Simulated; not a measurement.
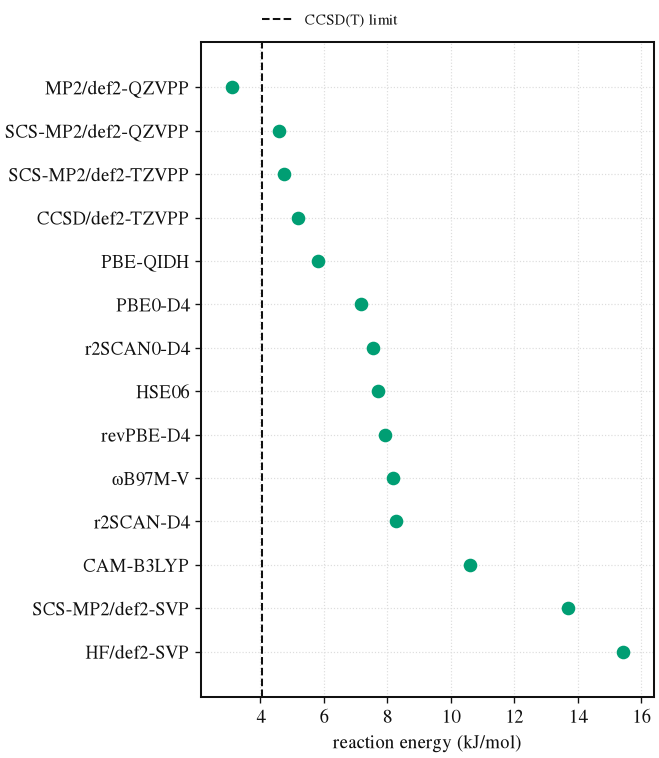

Electronic reaction energy of CH₅BClN (CNBCl) + HBr (Br) → CH₅BBrN (CNBBr) + HCl (Cl) (SMILES in brackets) at several levels (functionals in def2-TZVPP unless a basis is named), isolated molecules at PBE0-D4 triple-zeta geometries, minima by their frequencies, no zero-point or thermal terms. The line is frozen-core CCSD(T) at the basis limit (MP2 extrapolated from triple and quadruple zeta, plus CCSD(T) less MP2 in a smaller set). PBE-QIDH holds a correlation term that converges slowly with the basis, so part of the distance to the limit is basis error. No dispersion term is added to PBE-QIDH, HSE06 and CAM-B3LYP. The distance of MP2/def2-QZVPP, SCS-MP2/def2-QZVPP, SCS-MP2/def2-TZVPP, CCSD/def2-TZVPP, SCS-MP2/def2-SVP and HF/def2-SVP to the limit includes basis error.

Q: Which level comes closest to the line (CCSD(T) limit), and which misses most?

A: Closest SCS-MP2/def2-QZVPP (4.6 kJ/mol), against 4.0 kJ/mol; farthest HF/def2-SVP (15.4 kJ/mol).

Q: What range do the values span, the line included?

A: From 3.1 kJ/mol (MP2/def2-QZVPP) to 15.4 kJ/mol (HF/def2-SVP).

Caveats: no scalar relativity up to krypton; outer-core shells are correlated without core-valence functions, which makes the correlated values less sure; one conformer of each flexible molecule.
